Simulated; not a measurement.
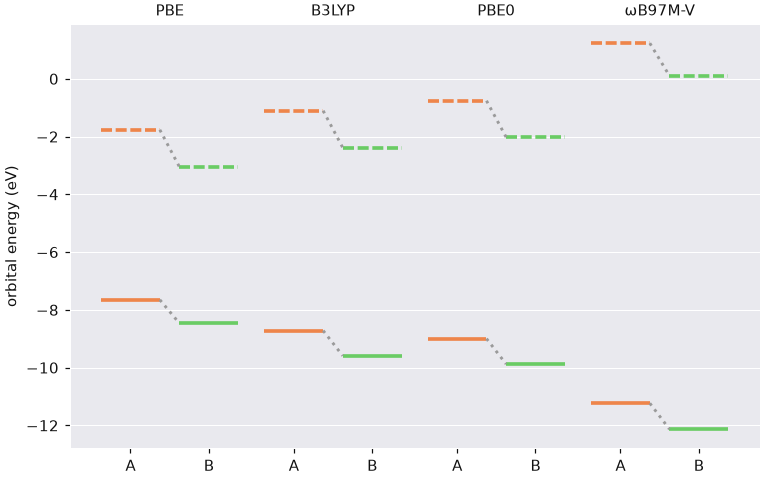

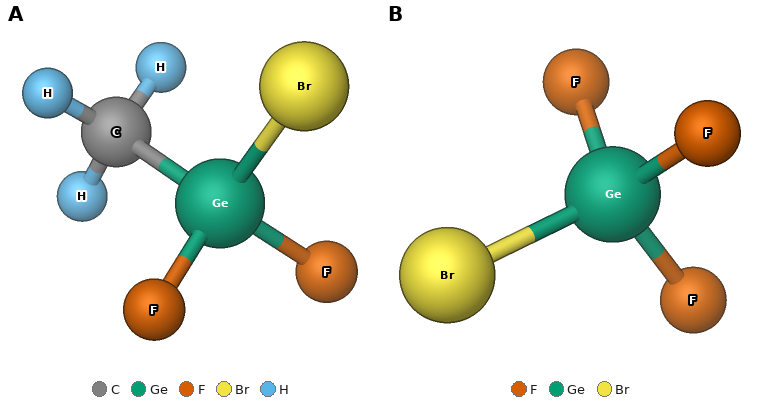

One change: A, CH₃BrF₂Ge (SMILES [CH3][Ge]([F])([F])[Br]), becomes B, GeBrF₃ (SMILES [F][Ge]([F])([F])[Br]). CH₃ on Ge is replaced by F. HOMO (solid) and LUMO (dashed) computed in def2-TZVPP at PBE0-D4/def2-TZVP geometries, both minima by their frequencies, gas phase. Empty levels above zero depend strongly on the basis.

Question: What does the change do to HOMO and LUMO?

Answer: PBE: the HOMO falls by 0.82 eV, the LUMO falls by 1.28 eV, and the separation goes from 5.89 to 5.42 eV. B3LYP: the HOMO falls by 0.87 eV, the LUMO falls by 1.28 eV, and the separation goes from 7.61 to 7.21 eV. PBE0: the HOMO falls by 0.88 eV, the LUMO falls by 1.26 eV, and the separation goes from 8.24 to 7.86 eV. ωB97M-V: the HOMO falls by 0.90 eV, the LUMO falls by 1.13 eV, and the separation goes from 12.47 to 12.24 eV.

Question: Do the functionals agree on the effect?

Answer: They agree on the direction for both levels; the HOMO shift lies between −0.90 and −0.82 eV and the LUMO shift between −1.28 and −1.13 eV, while the separations themselves differ by up to 6.8 eV between functionals.
